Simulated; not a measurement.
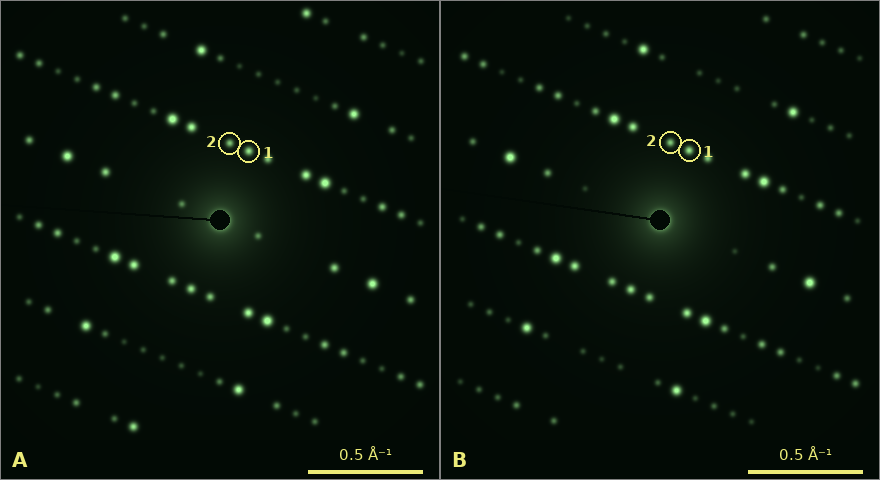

Kinematic electron diffraction patterns (200 kV, B = 0.5 Å², same scale) along [010] of the run's own cell, for the start and the end of one relaxation of B3IrW3 with DFT, PAW plane waves, r2scan. k mesh 6×6×2. The start is a generated model structure, and the relaxation ends in the nearest stationary point of its symmetry, not necessarily the ground state. Spot 1 is -1 0 0 and spot 2 is -1 0 1 in both.

Start structure:

```
CELL_PARAMETERS angstrom
3.24274 0.00000 0.00000
1.62137 -4.30355 0.00000
0.00000 0.00000 -10.96379
ATOMIC_POSITIONS crystal
W 0.21010 0.57980 0.89360
W 0.78990 0.42020 0.39360
W 0.78990 0.42020 0.10640
W 0.21010 0.57980 0.60640
B 0.90710 0.18580 0.88640
B 0.09290 0.81420 0.38640
B 0.09290 0.81420 0.11360
B 0.90710 0.18580 0.61360
W 0.50000 0.00000 0.75000
W 0.50000 0.00000 0.25000
B 0.79530 0.40940 0.75000
B 0.20470 0.59060 0.25000
Ir 0.50000 0.00000 0.00000
Ir 0.50000 0.00000 0.50000
```

Which pattern belongs to the start structure, and which to the relaxed one?

Answer. A is the start: its cell gives d(1) = 3.035 Å, d(2) = 2.925 Å and an angle of 15.5°. B is the relaxed structure, with d(1) = 3.005 Å (-1.0 %), d(2) = 2.902 Å (-0.8 %) and 15.1°.

Name reflections whose intensity changes strongly on relaxation.

Answer. 0 0 2 fades out of sight; 1 0 5 goes from 2.3 to 10 % of the strongest spot; 0 0 6 goes from 27 to 9.6 % of the strongest spot.

Summarise the relaxation behind the change.

Answer. The volume changed by +1.2 % to 11.06 Å³ an atom; with the mean shift removed, the atoms moved by up to 0.12 Å relative to the cell; the space group stayed Cmcm (No. 63); the free energy fell by 38 meV an atom. Relaxed cell: a = 3.204 Å, b = 4.613 Å, c = 11.170 Å, α = 90.00°, β = 90.00°, γ = 69.68°.

The run behind this (14 atoms in its input) took 2.8 min (wall time) on 2 threads of Arm Neoverse V2. The command was `dft run input.yaml --threads 2 --pin off --max-ram 3584MiB --backend cpu --events-out ev --progress --plain --runs-dir out`. The host was shared with other jobs. The program was a development build.
